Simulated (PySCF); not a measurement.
# C5H5FNO (doublet): what the fields show

```xyz
13

N     2.8475   -0.3952    0.4738
C     1.9506   -0.1731   -0.4058
C     0.5458   -0.0575   -0.2104
C    -0.2316   -0.1435    0.9693
C    -1.5333    0.0305    0.6333
C    -1.5811    0.2709   -0.8427
F    -2.0459    1.5394   -1.1386
O    -0.2652    0.1588   -1.2873
H     2.4939   -0.5011    1.4234
H     2.2904   -0.0562   -1.4299
H     0.1608   -0.3168    1.9523
H    -2.4015    0.0534    1.2580
H    -2.2347   -0.4091   -1.4131
```

Geometry: GFN2-xTB.

All numbers below come from UKS B3LYP, pcH-1 on C F H N O, non-relativistic, mean-field spin-orbit, GIAO (PySCF).

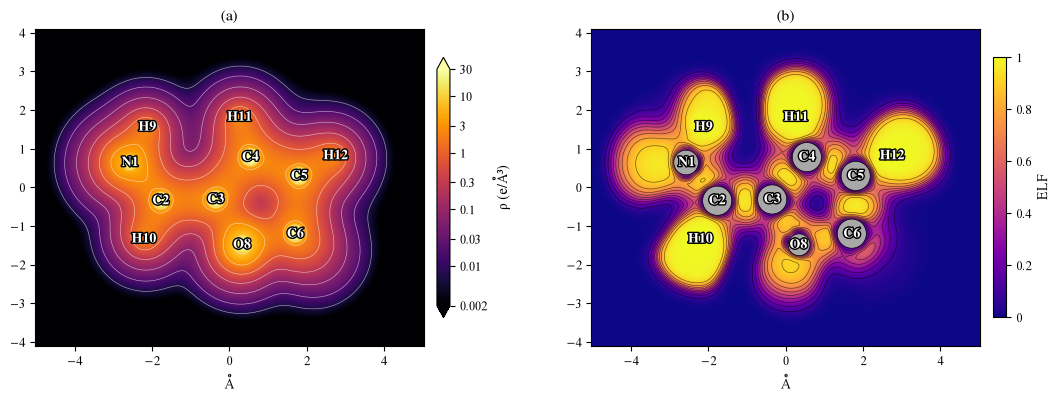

Figure 1. (a) electron density; (b) electron localisation function on the plane of atoms C5, C6 and O8. Grey discs cover the atomic cores in the ELF map.

### What does the map show?

- Atoms in the plane: N, C, O and H.
- C–N (1.28 Å): ρ at the midpoint is about 2.8 e/Å³; the ELF peaks at about 0.90 between the atoms, as expected for localised, covalent bonding.
- C–C (1.36 Å): ρ is about 2.2 e/Å³ halfway; the ELF peaks at about 0.95 between the atoms: localised, covalent bonding.
- C–O (1.37 Å): the density is about 2.3 e/Å³ at the midpoint, with its minimum of 2 e/Å³ about 0.5 Å from C; the ELF peaks at about 0.90 between the atoms: a shared but strongly polarised pair.
- N–H (1.02 Å): ρ at the midpoint is about 2.8 e/Å³; the ELF climbs to about 1 towards the hydrogen, as it does in any bond to H: a covalent bond by its length.
- C–C (1.42 Å): ρ at the midpoint is about 2 e/Å³; the ELF peaks at about 0.95 between the atoms; localised, covalent bonding.
- The ELF also peaks beside O8 and N1, away from the bonds: non-bonding electrons, paired or unpaired.

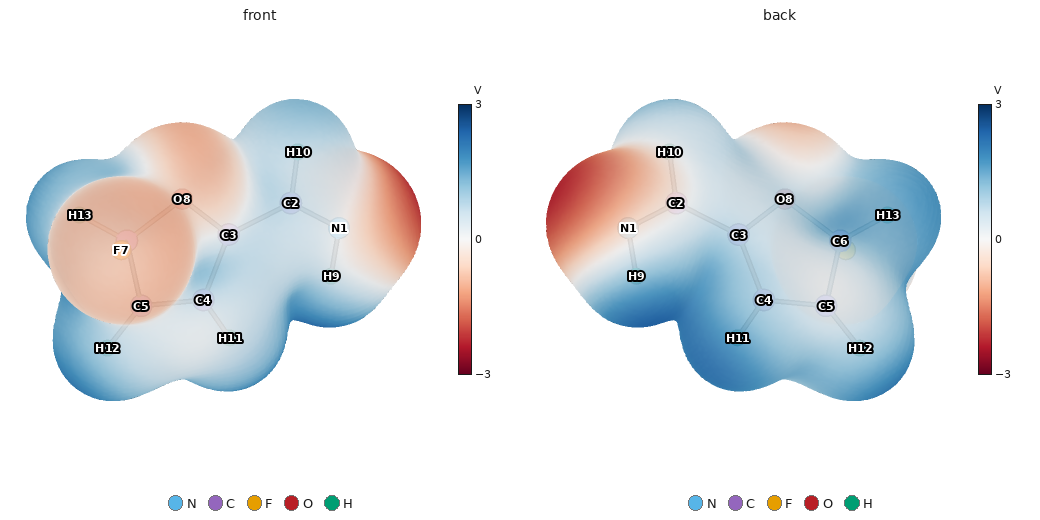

Figure 2. The electrostatic potential painted on the density surface at 0.004 e/bohr³, seen from the front and from behind; the colour scale runs from red (negative) to blue (positive).

### Where is the surface potential most negative and most positive?

The most negative region (about −2.2 V) lies over N1, the most positive (about +2.3 V) over H9. N1 is a likely acceptor of a hydrogen bond.

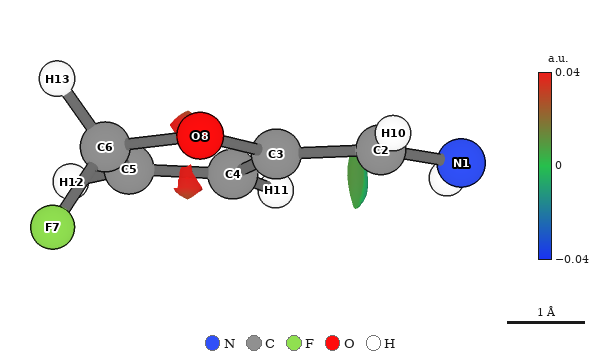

Figure 3. Non-covalent interaction (NCI) plot: the surface where the reduced density gradient is 0.6, for densities under 0.05 a.u., coloured by sign(λ₂)ρ; seen from one side.

### Which non-covalent interactions does the plot reveal?

- Between H9 and N1 on one side and C4 and H11 on the other: a weak contact, attractive (blue-green) on one side and crowded (olive to red) on the other
- Inside the ring or cage of C3, C4, C5, C6 and O8: steric crowding (red) (×2)

The PySCF run behind this (13 atoms in its input) took 62 s (wall time) on one thread of Arm Neoverse V2, with a peak memory of 0.93 GiB. The host was shared, so the time is rough.
